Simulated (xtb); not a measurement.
**C₄H₃Ga: energy and gradient calculation**

- system: C₄H₃Ga, SMILES C#CC#[C][GaH2]
- method: GFN2-xTB (xtb 6.7.1)

The geometry comes from this level: GFN2-xTB.

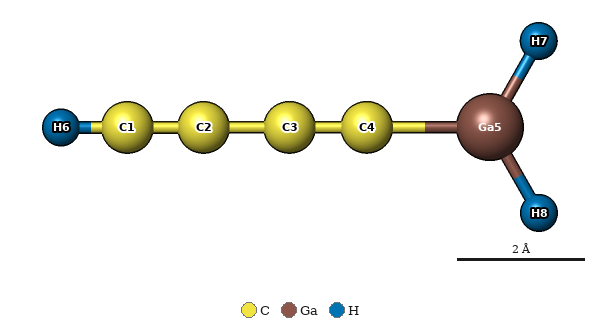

*The structure as given in the input (ball-and-stick view, seen on its broad side; atoms are numbered from 1 in the order of the input). Sticks mark near contacts.*

Bond lengths as drawn: C–C 1.21 to 1.36 Å, C–Ga 1.95 Å, C–H 1.05 Å and Ga–H 1.56 Å.

Input (geom.xyz)
```
8

C      2.346470    -0.394730     2.075250
C      1.450120    -0.244600     1.283230
C      0.437330    -0.072450     0.393030
C     -0.470940     0.079880    -0.410070
Ga    -1.916050     0.323130    -1.693670
H      3.128450    -0.528140     2.761180
H     -1.899170     1.556910    -2.650570
H     -3.076210    -0.720000    -1.758390
```

Command:
```bash
xtb geom.xyz --grad --gfn 2 --json > out.txt 2> xtb.err
```

Log
```
* xtb version 6.7.1
   ID    Z sym.   atoms
    1    6 C      1-4
    2   31 Ga     5
    3    1 H      6-8

           -------------------------------------------------
          |                Calculation Setup                |
           -------------------------------------------------

          program call               : xtb geom.xyz --grad --gfn 2 --json
          coordinate file            : geom.xyz
          omp threads                :                     1

           -------------------------------------------------
          |                 G F N 2 - x T B                 |
           -------------------------------------------------

      * Hamiltonian:
        H0-scaling (s, p, d)           1.850000    2.230000    2.230000
        zeta-weighting                 0.500000
      * Dispersion:
        s8                             2.700000
        a1                             0.520000
        a2                             5.000000
        s9                             5.000000
      * Repulsion:
        kExp                           1.500000    1.000000
        rExp                           1.000000
      * Coulomb:
        alpha                          2.000000
        third order                    shell-resolved
        anisotropic                    true
        a3                             3.000000
        a5                             4.000000
        cn-shift                       1.200000
        cn-exp                         4.000000
        max-rad                        5.000000

          ...................................................
          :                      SETUP                      :
          :.................................................:
          :  # basis functions                  29          :
          :  # atomic orbitals                  28          :
          :  # shells                           14          :
          :  # electrons                        22          :
          :  max. iterations                   250          :
          :  Hamiltonian                  GFN2-xTB          :
          :  restarted?                      false          :
          :  GBSA solvation                  false          :
          :  PC potential                    false          :
          :  electronic temp.          300.0000000     K    :
          :  accuracy                    1.0000000          :
          :  -> integral cutoff          0.2500000E+02      :
          :  -> integral neglect         0.1000000E-07      :
          :  -> SCF convergence          0.1000000E-05 Eh   :
          :  -> wf. convergence          0.1000000E-03 e    :
          :  Broyden damping             0.4000000          :
          :  net charge                          0          :
          :  unpaired electrons                  0          :
          ...................................................

 iter      E             dE          RMSdq      gap      omega  full diag
   1    -11.3657111 -0.113657E+02  0.181E+01    3.97       0.0  T
   2    -11.3846154 -0.189043E-01  0.101E+01    4.15       1.0  T
   3    -11.2199944  0.164621E+00  0.475E+00    4.31       1.0  T
   4    -11.3828182 -0.162824E+00  0.163E+00    4.21       1.0  T
   5    -11.3976061 -0.147878E-01  0.434E-01    4.19       1.0  T
   6    -11.3987895 -0.118346E-02  0.150E-01    4.19       1.0  T
   7    -11.3988061 -0.165916E-04  0.786E-02    4.19       1.0  T
   8    -11.3988101 -0.399070E-05  0.482E-02    4.19       1.0  T
   9    -11.3988157 -0.556732E-05  0.841E-03    4.19       4.2  T
  10    -11.3988158 -0.126953E-06  0.269E-03    4.19      13.1  T
  11    -11.3988158 -0.571283E-08  0.260E-04    4.19     136.2  T
  12    -11.3988158 -0.249376E-09  0.128E-04    4.19     276.2  T

   *** convergence criteria satisfied after 12 iterations ***

         #    Occupation            Energy/Eh            Energy/eV
      -------------------------------------------------------------
         1        2.0000           -0.6307801             -17.1644
       ...           ...                  ...                  ...
         5        2.0000           -0.5059986             -13.7689
         6        2.0000           -0.4713556             -12.8262
         7        2.0000           -0.4713414             -12.8259
         8        2.0000           -0.4325686             -11.7708
         9        2.0000           -0.4282781             -11.6540
        10        2.0000           -0.4097334             -11.1494
        11        2.0000           -0.4086986             -11.1213 (HOMO)
        12                         -0.2547095              -6.9310 (LUMO)
        13                         -0.2473651              -6.7311
        14                         -0.2223066              -6.0493
        15                         -0.1789004              -4.8681
        16                         -0.1028267              -2.7981
       ...                                ...                  ...
        28                          1.5657573              42.6064
      -------------------------------------------------------------
                  HL-Gap            0.1539891 Eh            4.1903 eV
             Fermi-level           -0.3317041 Eh           -9.0261 eV

 SCC (total)                   0 d,  0 h,  0 min,  0.003 sec
 SCC setup                      ...        0 min,  0.000 sec (  1.710%)
 Dispersion                     ...        0 min,  0.000 sec (  0.956%)
 classical contributions        ...        0 min,  0.000 sec (  0.296%)
 integral evaluation            ...        0 min,  0.001 sec ( 16.910%)
 iterations                     ...        0 min,  0.002 sec ( 49.921%)
 molecular gradient             ...        0 min,  0.001 sec ( 28.217%)
 printout                       ...        0 min,  0.000 sec (  1.792%)

         :::::::::::::::::::::::::::::::::::::::::::::::::::::
         ::                     SUMMARY                     ::
         :::::::::::::::::::::::::::::::::::::::::::::::::::::
         :: total energy             -11.113712170887 Eh    ::
         :: gradient norm              0.000443811212 Eh/a0 ::
         :: HOMO-LUMO gap              4.190257800519 eV    ::
         ::.................................................::
         :: SCC energy               -11.398830894186 Eh    ::
         :: -> isotropic ES            0.014257027848 Eh    ::
         :: -> anisotropic ES          0.000823716344 Eh    ::
         :: -> anisotropic XC          0.014462195942 Eh    ::
         :: -> dispersion             -0.004361676482 Eh    ::
         :: repulsion energy           0.285118723299 Eh    ::
         :: add. restraining           0.000000000000 Eh    ::
         :: total charge              -0.000000000000 e     ::
         :::::::::::::::::::::::::::::::::::::::::::::::::::::

           -------------------------------------------------
          |                Property Printout                |
           -------------------------------------------------

    * Orbital Energies and Occupations

         #    Occupation            Energy/Eh            Energy/eV
      -------------------------------------------------------------
         1        2.0000           -0.6307801             -17.1644
         2        2.0000           -0.6191398             -16.8477
         3        2.0000           -0.5809381             -15.8081
         4        2.0000           -0.5579687             -15.1831
         5        2.0000           -0.5059986             -13.7689
         6        2.0000           -0.4713556             -12.8262
         7        2.0000           -0.4713414             -12.8259
         8        2.0000           -0.4325686             -11.7708
         9        2.0000           -0.4282781             -11.6540
        10        2.0000           -0.4097334             -11.1494
        11        2.0000           -0.4086986             -11.1213 (HOMO)
        12                         -0.2547095              -6.9310 (LUMO)
        13                         -0.2473651              -6.7311
        14                         -0.2223066              -6.0493
        15                         -0.1789004              -4.8681
        16                         -0.1028267              -2.7981
        17                         -0.1016355              -2.7656
        18                         -0.0862407              -2.3467
        19                         -0.0561787              -1.5287
        20                          0.0212365               0.5779
        21                          0.0518433               1.4107
        22                          0.0669160               1.8209
       ...                                ...                  ...
        28                          1.5657573              42.6064
      -------------------------------------------------------------
                  HL-Gap            0.1539891 Eh            4.1903 eV
             Fermi-level           -0.3317041 Eh           -9.0261 eV

     #   Z          covCN         q      C6AA      α(0)
     1   6 C        1.910    -0.077    33.203     9.306
     2   6 C        1.962     0.013    30.736     8.953
     3   6 C        1.964     0.030    30.305     8.890
     4   6 C        1.849    -0.090    33.633     9.368
     5  31 Ga       2.674     0.171   214.386    32.835
     6   1 H        0.928     0.087     1.911     2.162
     7   1 H        0.903    -0.067     4.537     3.332
     8   1 H        0.903    -0.067     4.535     3.332

 Mol. C6AA /au·bohr⁶  :       1805.874105
 Mol. C8AA /au·bohr⁸  :      86097.020778
 Mol. α(0) /au        :         78.178629

Wiberg/Mayer (AO) data.
largest (>0.10) Wiberg bond orders for each atom

 ---------------------------------------------------------------------------
     #   Z sym  total        # sym  WBO       # sym  WBO       # sym  WBO
 ---------------------------------------------------------------------------
     1   6 C    3.940 --     2 C    2.723     6 H    0.971     4 C    0.240
     2   6 C    3.979 --     1 C    2.723     3 C    1.225
     3   6 C    3.981 --     4 C    2.576     2 C    1.225     5 Ga   0.149
     4   6 C    3.930 --     3 C    2.576     5 Ga   0.934     1 C    0.240
     5  31 Ga   2.692 --     4 C    0.934     8 H    0.796     7 H    0.796
                             3 C    0.149
     6   1 H    0.992 --     1 C    0.971
     7   1 H    0.993 --     5 Ga   0.796     8 H    0.106
     8   1 H    0.993 --     5 Ga   0.796     7 H    0.106
 ---------------------------------------------------------------------------

Topologies differ in total number of bonds
Writing topology from bond orders to xtbtopo.mol

molecular dipole:
                 x           y           z       tot (Debye)
 q only:        0.321      -0.054       0.283
   full:        0.255      -0.042       0.226       0.873
molecular quadrupole (traceless):
                xx          xy          yy          xz          yz          zz
 q only:        0.711      -0.699      -1.219       1.311       0.172       0.508
  q+dip:        3.697      -1.651      -5.353       8.117      -1.294       1.657
   full:        1.594      -2.646      -3.278       2.254       1.566       1.684

           -------------------------------------------------
          | TOTAL ENERGY              -11.113712170887 Eh   |
          | GRADIENT NORM               0.000443811212 Eh/α |
          | HOMO-LUMO GAP               4.190257800519 eV   |
           -------------------------------------------------

------------------------------------------------------------------------
------------------------------------------------------------------------
 total:
 *  cpu-time:     0 d,  0 h,  0 min,  0.009 sec
 * ratio c/w:     1.000 speedup
 SCF:
 *  cpu-time:     0 d,  0 h,  0 min,  0.003 sec
 * ratio c/w:     1.000 speedup
```

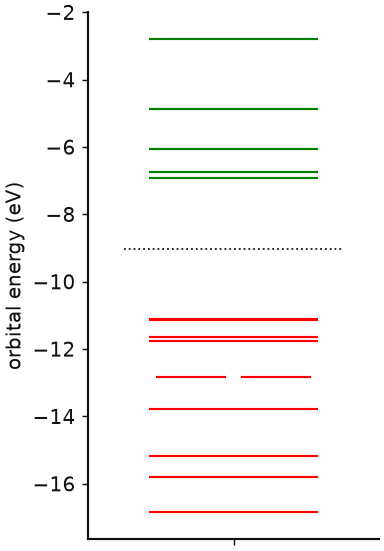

*Orbital energies near the frontier; the dotted line parts filled from empty levels, and levels within 0.02 eV of each other stand side by side.*

Highest filled −11.12 eV, lowest empty −6.93 eV, 4.19 eV apart.

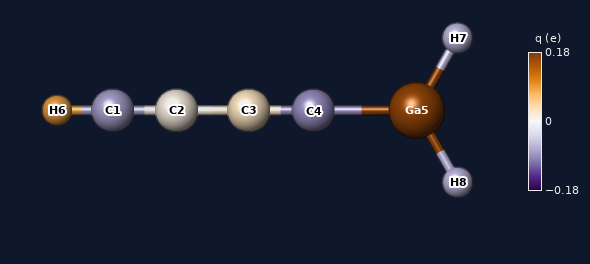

*Mulliken charges, as the colour of each atom (ball-and-stick view, seen on its broad side; atoms are numbered from 1 in the order of the input).*

By element: C −0.09 to +0.03, Ga +0.17 and H −0.07 to +0.09 e.

Summary

| quantity | value |
| --- | --- |
| outcome | converged |
| electrons treated | 22 |
| total energy | −11.113712 hartree |
| dispersion energy | −0.004362 hartree |
| basis functions | 29 |
| largest force | 0.015 eV/Å |
| HOMO | −11.12 eV |
| LUMO | −6.93 eV |
| dipole moment | 0.87 D |
| hardware | 1 thread of Intel Xeon (Granite Rapids), 128 GiB of memory available, shared host |
| peak memory | 0.068 GiB |
